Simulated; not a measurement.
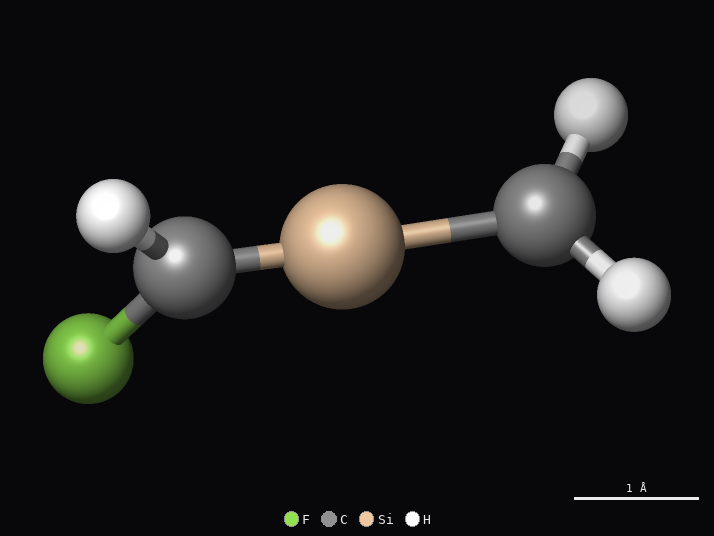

The structure as it stands in the input.

The calculation was set up as follows.

```yaml
crystal:
  periodic: [false, false, false]
  atoms:
    - {symbol: F, position_ang: [0.387254, -2.254472, 0.989071]}
    - {symbol: C, position_ang: [0.800068, -0.998584, 0.757271]}
    - {symbol: C, position_ang: [-0.755402, 1.038722, -0.748653]}
    - {symbol: Si, position_ang: [0.098477, -0.124343, 0.093859]}
    - {symbol: H, position_ang: [1.780692, -0.828115, 1.195180]}
    - {symbol: H, position_ang: [-1.431086, 1.698865, -0.267754]}
    - {symbol: H, position_ang: [-0.654698, 1.161241, -1.796722]}
basis:
  gaussian: {orbitals: def2-SVP}
hamiltonian: {xc: pbe, dispersion: d4}
relax: {f_tol: 0.03, max_steps: 250}
```

It was started with:

```sh
dft run in.yaml --threads 2 --pin off --events-out ev --progress --plain --max-ram 4352MiB
```

Output (its end):

```
mean field -12697.86511992 eV, -466.6379362348 hartree, gradient 1.6e-5 eV, S^2 0.000000; 1 other end points of the search recorded, 0 dependent functions left out
the calculation of the forces begins
reference -12697.86514847 eV, -466.6379372840 hartree; 19, 19 occupied and 56, 56 virtual orbitals, 834 factors
Total energy: -12697.99006672 eV, -466.6425279453 hartree
Atom 0 at     0.707752    -2.470126     0.958116 Å, force     0.003043     0.002573    -0.000972 eV/Å
Atom 1 at     0.856705    -1.169192     0.684380 Å, force    -0.013615    -0.007318     0.001476 eV/Å
Atom 2 at    -0.747931     1.176889    -0.707641 Å, force    -0.000237    -0.006644     0.005276 eV/Å
Atom 3 at    -0.530452    -0.028237     0.529123 Å, force     0.003809     0.006850    -0.009134 eV/Å
Atom 4 at     1.830428    -0.796733     1.076454 Å, force     0.004897     0.005175    -0.001073 eV/Å
Atom 5 at    -1.505237     1.967058    -0.581353 Å, force    -0.000395     0.000656     0.000768 eV/Å
Atom 6 at    -0.385961     1.013655    -1.736825 Å, force     0.002497    -0.001292     0.003659 eV/Å
Dipole moment:     0.102569     0.072452     0.011584 e Å
```

The calculation behind this (7 atoms in its input) took 16 s on 2 threads of AMD EPYC 7R13. The host was shared, so the time is rough. The program was a development build.
